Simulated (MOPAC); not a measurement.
**C2H6BN (SMILES B/N=C\C) at 4 levels**

Wanted: a comparison of 4 runs (AM1, PM3, PM6, PM7) of C2H6BN. 

Program for the calculation: MOPAC 23.2.5.

3 further runs of the same task are left out: 1 that didn't finish, 2 set aside as unsound or not needed.

**1. The molecule**

C2H6BN has 10 atoms, charge 0, and is taken as a singlet. As SMILES, `B/N=C\C`. The coordinates come from a GFN2-xTB relaxation.

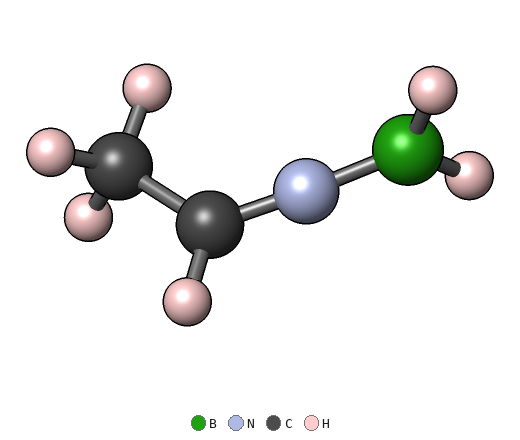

The structure, seen from a chosen angle (boron green, nitrogen light blue, carbon dark grey, hydrogen pink).

**2. Energy and one-electron properties at AM1 (COSMO hexane) (run 1)**

Contents of mol.sdf:

```

     RDKit          3D

 10  9  0  0  0  0  0  0  0  0999 V2000
   -0.6888    1.6372   -1.0664 B   0  0  0  0  0  0  0  0  0  0  0  0
   -0.4992    0.4088   -0.5732 N   0  0  0  0  0  0  0  0  0  0  0  0
   -0.2661   -0.7035   -0.0766 C   0  0  0  0  0  0  0  0  0  0  0  0
    0.7713   -0.9603    0.9705 C   0  0  0  0  0  0  0  0  0  0  0  0
   -0.0783    1.9641   -2.0121 H   0  0  0  0  0  0  0  0  0  0  0  0
   -1.4731    2.3359   -0.5466 H   0  0  0  0  0  0  0  0  0  0  0  0
   -0.8405   -1.5774   -0.3957 H   0  0  0  0  0  0  0  0  0  0  0  0
    1.4479   -1.7450    0.6349 H   0  0  0  0  0  0  0  0  0  0  0  0
    1.3369   -0.0559    1.1796 H   0  0  0  0  0  0  0  0  0  0  0  0
    0.2900   -1.3040    1.8856 H   0  0  0  0  0  0  0  0  0  0  0  0
  2  1  1  0
  3  2  2  0
  4  3  1  0
  5  1  1  0
  6  1  1  0
  7  3  1  0
  8  4  1  0
  9  4  1  0
 10  4  1  0
M  END
$$$$
```

Contents of run.mop:

```
AM1 EPS=1.88 PL ITRY=100 BONDS PULAY 1SCF DISP DAMP=0.5 ENPART SHIFT=300 PRTINT THREADS=1 AUX(PRECISION=6)


B  -0.68880 1  1.63720 1 -1.06640 1
N  -0.49920 1  0.40880 1 -0.57320 1
C  -0.26610 1 -0.70350 1 -0.07660 1
C   0.77130 1 -0.96030 1  0.97050 1
H  -0.07830 1  1.96410 1 -2.01210 1
H  -1.47310 1  2.33590 1 -0.54660 1
H  -0.84050 1 -1.57740 1 -0.39570 1
H   1.44790 1 -1.74500 1  0.63490 1
H   1.33690 1 -0.05590 1  1.17960 1
H   0.29000 1 -1.30400 1  1.88560 1
```

Launch:

```
$ obabel mol.sdf -omop -xk "AM1 EPS=1.88 PL ITRY=100 BONDS PULAY 1SCF DISP DAMP=0.5 ENPART SHIFT=300 PRTINT THREADS=1 AUX(PRECISION=6)" -O run.mop
$ mopac run.mop
```

run.out:

```text
MOPAC v23.2.5
AM1 CALCULATION RESULTS
[...]
           Empirical Formula: C2 H6 N B  =    10 atoms
      MOLECULAR POINT GROUP   :   Cs
[...]
     SCF FIELD WAS ACHIEVED
[...]
                              SUM =          5.35754 KCAL/MOL = FINAL HEAT OF FORMATION
          VAN DER WAALS AREA      =        107.71 SQUARE ANGSTROMS
          TOTAL ENERGY            =       -615.06461 EV
          ELECTRONIC ENERGY       =      -1436.28346 EV
          CORE-CORE REPULSION     =        821.21885 EV
          DIELECTRIC ENERGY       =         -0.01917 EV
          COSMO AREA              =        107.71 SQUARE ANGSTROMS
          COSMO VOLUME            =         89.16 CUBIC ANGSTROMS
          IONIZATION POTENTIAL    =         10.226539 EV
          HOMO LUMO ENERGIES (EV) =        -10.227  1.128
          NO. OF FILLED LEVELS    =         11
[...]
                             CARTESIAN COORDINATES
   1    B       -0.688800000     1.637200000    -1.066400000
   2    N       -0.499200000     0.408800000    -0.573200000
   3    C       -0.266100000    -0.703500000    -0.076600000
   4    C        0.771300000    -0.960300000     0.970500000
   5    H       -0.078300000     1.964100000    -2.012100000
   6    H       -1.473100000     2.335900000    -0.546600000
   7    H       -0.840500000    -1.577400000    -0.395700000
   8    H        1.447900000    -1.745000000     0.634900000
   9    H        1.336900000    -0.055900000     1.179600000
  10    H        0.290000000    -1.304000000     1.885600000
[...]
              NET ATOMIC CHARGES AND DIPOLE CONTRIBUTIONS
  ATOM NO.   TYPE          CHARGE      No. of ELECS.   s-Pop       p-Pop
    1          B           0.154064        2.8459     1.18542     1.66052
    2          N          -0.352337        5.3523     1.48855     3.86379
    3          C           0.077352        3.9226     1.22105     2.70160
    4          C          -0.236095        4.2361     1.21560     3.02049
    5          H          -0.019223        1.0192     1.01922
    6          H          -0.019331        1.0193     1.01933
    7          H           0.112698        0.8873     0.88730
    8          H           0.095155        0.9048     0.90485
    9          H           0.092149        0.9079     0.90785
   10          H           0.095569        0.9044     0.90443
 DIPOLE           X         Y         Z       TOTAL
 POINT-CHG.     0.437    -1.326     0.752     1.586
 HYBRID         0.100    -0.354     0.191     0.415
 SUM            0.537    -1.680     0.943     2.000
[...]
 * JOB ENDED NORMALLY *
[...]
```

Wall time 0.04 s (1 thread of Arm Neoverse N1, shared host).

Atomic charges (e):

```csv
atom,program's own
B1,+0.154
N2,-0.352
C3,+0.077
C4,-0.236
H5,-0.019
H6,-0.019
H7,+0.113
H8,+0.095
H9,+0.092
H10,+0.096
```

**3. Energy and gradient at PM3 (run 2)**

Contents of job.mop:

```
DISP BONDS GRADIENTS 1SCF PM3 AUX(PRECISION=6) T=10M THREADS=1
C2H6BN gradient

B     -0.688790 +1     1.637240 +1    -1.066450 +1
N     -0.499240 +1     0.408830 +1    -0.573230 +1
C     -0.266100 +1    -0.703530 +1    -0.076580 +1
C      0.771350 +1    -0.960270 +1     0.970530 +1
H     -0.078330 +1     1.964060 +1    -2.012100 +1
H     -1.473150 +1     2.335940 +1    -0.546630 +1
H     -0.840520 +1    -1.577410 +1    -0.395700 +1
H      1.447910 +1    -1.744980 +1     0.634940 +1
H      1.336900 +1    -0.055870 +1     1.179590 +1
H      0.289970 +1    -1.304010 +1     1.885640 +1
```

Launch:

```
$ mopac job.mop
```

job.out:

```text
MOPAC v23.2.5
PM3 CALCULATION RESULTS
[...]
           Empirical Formula: C2 H6 N B  =    10 atoms
      MOLECULAR POINT GROUP   :   Cs
[...]
     SCF FIELD WAS ACHIEVED
[...]
                              SUM =          5.24541 KCAL/MOL = FINAL HEAT OF FORMATION
          TOTAL ENERGY            =       -587.47057 EV
          ELECTRONIC ENERGY       =      -1890.19112 EV
          CORE-CORE REPULSION     =       1302.72055 EV
          COSMO AREA              =        107.71 SQUARE ANGSTROMS
          COSMO VOLUME            =         89.16 CUBIC ANGSTROMS
          GRADIENT NORM           =        114.47506          =       36.20019 PER ATOM
          IONIZATION POTENTIAL    =         10.450475 EV
          HOMO LUMO ENERGIES (EV) =        -10.450  0.652
          NO. OF FILLED LEVELS    =         11
          MOLECULAR WEIGHT        =         54.8861         POINT GROUP:  Cs
[...]
              NET ATOMIC CHARGES AND DIPOLE CONTRIBUTIONS
  ATOM NO.   TYPE          CHARGE      No. of ELECS.   s-Pop       p-Pop
    1          B          -0.464006        3.4640     0.98161     2.48240
    2          N           0.385874        4.6141     1.26828     3.34585
    3          C          -0.245765        4.2458     1.21409     3.03168
    4          C          -0.081418        4.0814     1.12796     2.95346
    5          H           0.069771        0.9302     0.93023
    6          H           0.069565        0.9304     0.93043
    7          H           0.108677        0.8913     0.89132
    8          H           0.053295        0.9467     0.94670
    9          H           0.050904        0.9491     0.94910
   10          H           0.053102        0.9469     0.94690
 DIPOLE           X         Y         Z       TOTAL
 POINT-CHG.     0.437    -1.863     0.894     2.112
 HYBRID         0.081    -0.648     0.250     0.699
 SUM            0.518    -2.511     1.143     2.807
[...]
 * JOB ENDED NORMALLY *
[...]
```

It took 0.04 s on 1 thread of Arm Neoverse N1, shared host.

**4. Energy and forces at PM6 (run 3)**

Contents of calc.mop:

```
PM6 1SCF BONDS GRADIENTS DISP AUX(PRECISION=6) THREADS=1
C2H6BN, PM6

B     -0.688790 1     1.637240 1    -1.066450 1
N     -0.499240 1     0.408830 1    -0.573230 1
C     -0.266100 1    -0.703530 1    -0.076580 1
C      0.771350 1    -0.960270 1     0.970530 1
H     -0.078330 1     1.964060 1    -2.012100 1
H     -1.473150 1     2.335940 1    -0.546630 1
H     -0.840520 1    -1.577410 1    -0.395700 1
H      1.447910 1    -1.744980 1     0.634940 1
H      1.336900 1    -0.055870 1     1.179590 1
H      0.289970 1    -1.304010 1     1.885640 1
```

Launch:

```
$ mopac calc.mop
```

calc.out:

```text
MOPAC v23.2.5
PM6 CALCULATION RESULTS
[...]
           Empirical Formula: C2 H6 N B  =    10 atoms
      MOLECULAR POINT GROUP   :   Cs
[...]
     SCF FIELD WAS ACHIEVED
[...]
                              SUM =          6.43312 KCAL/MOL = FINAL HEAT OF FORMATION
          TOTAL ENERGY            =       -561.25585 EV
          ELECTRONIC ENERGY       =      -1858.20604 EV
          CORE-CORE REPULSION     =       1296.95020 EV
          COSMO AREA              =        107.71 SQUARE ANGSTROMS
          COSMO VOLUME            =         89.16 CUBIC ANGSTROMS
          GRADIENT NORM           =         55.33006          =       17.49690 PER ATOM
          IONIZATION POTENTIAL    =         10.186143 EV
          HOMO LUMO ENERGIES (EV) =        -10.186  0.876
          NO. OF FILLED LEVELS    =         11
          MOLECULAR WEIGHT        =         54.8861         POINT GROUP:  Cs
[...]
              NET ATOMIC CHARGES AND DIPOLE CONTRIBUTIONS
  ATOM NO.   TYPE          CHARGE      No. of ELECS.   s-Pop       p-Pop
    1          B          -0.184709        3.1847     1.08397     2.10074
    2          N          -0.236182        5.2362     1.46948     3.76670
    3          C           0.084000        3.9160     1.08637     2.82963
    4          C          -0.514110        4.5141     1.08592     3.42819
    5          H           0.093890        0.9061     0.90611
    6          H           0.093762        0.9062     0.90624
    7          H           0.141742        0.8583     0.85826
    8          H           0.172008        0.8280     0.82799
    9          H           0.176668        0.8233     0.82333
   10          H           0.172933        0.8271     0.82707
 DIPOLE           X         Y         Z       TOTAL
 POINT-CHG.     0.466    -1.537     0.838     1.812
 HYBRID         0.161    -0.502     0.289     0.602
 SUM            0.627    -2.040     1.127     2.413
[...]
 * JOB ENDED NORMALLY *
[...]
```

Run time: 0.04 s. Hardware: 1 thread of Arm Neoverse N1, shared host.

**5. Energy and forces at PM7 (run 4)**

Contents of job.mop:

```
PM7 1SCF DISP GRADIENTS BONDS AUX(PRECISION=9) THREADS=1
C2H6BN, PM7

B -0.688790 1 1.637240 1 -1.066450 1
N -0.499240 1 0.408830 1 -0.573230 1
C -0.266100 1 -0.703530 1 -0.076580 1
C 0.771350 1 -0.960270 1 0.970530 1
H -0.078330 1 1.964060 1 -2.012100 1
H -1.473150 1 2.335940 1 -0.546630 1
H -0.840520 1 -1.577410 1 -0.395700 1
H 1.447910 1 -1.744980 1 0.634940 1
H 1.336900 1 -0.055870 1 1.179590 1
H 0.289970 1 -1.304010 1 1.885640 1
```

Launch:

```
$ mopac job.mop
```

job.out:

```text
MOPAC v23.2.5
PM7 CALCULATION RESULTS
[...]
           Empirical Formula: C2 H6 N B  =    10 atoms
      MOLECULAR POINT GROUP   :   Cs
[...]
     SCF FIELD WAS ACHIEVED
[...]
                              SUM =         -8.66739 KCAL/MOL = FINAL HEAT OF FORMATION
          TOTAL ENERGY            =       -569.83856 EV
          ELECTRONIC ENERGY       =      -1836.12421 EV
          CORE-CORE REPULSION     =       1266.28565 EV
          COSMO AREA              =        107.71 SQUARE ANGSTROMS
          COSMO VOLUME            =         89.16 CUBIC ANGSTROMS
          GRADIENT NORM           =         94.16565          =       29.77779 PER ATOM
          IONIZATION POTENTIAL    =         10.271608 EV
          HOMO LUMO ENERGIES (EV) =        -10.272  0.247
          NO. OF FILLED LEVELS    =         11
          MOLECULAR WEIGHT        =         54.8861         POINT GROUP:  Cs
[...]
              NET ATOMIC CHARGES AND DIPOLE CONTRIBUTIONS
  ATOM NO.   TYPE          CHARGE      No. of ELECS.   s-Pop       p-Pop
    1          B          -0.093658        3.0937     0.70117     2.39249
    2          N          -0.311424        5.3114     1.55768     3.75374
    3          C           0.087242        3.9128     1.07012     2.84264
    4          C          -0.471281        4.4713     1.05321     3.41807
    5          H           0.065271        0.9347     0.93473
    6          H           0.065360        0.9346     0.93464
    7          H           0.154255        0.8457     0.84575
    8          H           0.166998        0.8330     0.83300
    9          H           0.169307        0.8307     0.83069
   10          H           0.167931        0.8321     0.83207
 DIPOLE           X         Y         Z       TOTAL
 POINT-CHG.     0.572    -1.786     1.002     2.126
 HYBRID         0.131    -0.555     0.275     0.634
 SUM            0.703    -2.341     1.277     2.758
[...]
 * JOB ENDED NORMALLY *
[...]
```

It took 0.04 s on 1 thread of Arm Neoverse N1, shared host.

**6. The series**

```csv
run,level,task,dielectric constant,heat of formation (kcal/mol),dipole moment (D),HOMO energy (eV),LUMO energy (eV),wall time
1,AM1 (COSMO hexane),properties,1.88,5.36,2.00,-10.23,1.13,0.04 s
2,PM3,gradient,–,5.25,2.81,-10.45,0.65,0.04 s
3,PM6,gradient,–,6.43,2.41,-10.19,0.88,0.04 s
4,PM7,gradient,–,-8.67,2.76,-10.27,0.25,0.04 s
```

**7. Summary of results**

| quantity | value |
| --- | --- |
| run 4: total energy | -20.94118 Eh |
| run 4: dipole moment | 2.76 D |
| run 4: HOMO energy | -10.27 eV |
| run 4: LUMO energy | 0.25 eV |
| run 4: HOMO–LUMO gap | 10.52 eV |
| run 4: dispersion energy | -1.85 kJ/mol |
| run 4: heat of formation at this unrelaxed shape | -8.7 kcal/mol |
| run 4: largest force on an atom | 2.710 eV/Å |

In words: The dipole moment (its size) runs from 2.00 D (AM1) to 2.81 D (PM3). The two ends differ in method and solvent. The HOMO–LUMO gap runs from 10.52 eV (PM7) to 11.36 eV (AM1). Force-field and semi-empirical energies have zeros of their own, so their totals don't compare. All runs together took 0.16 s, the longest 0.04 s.
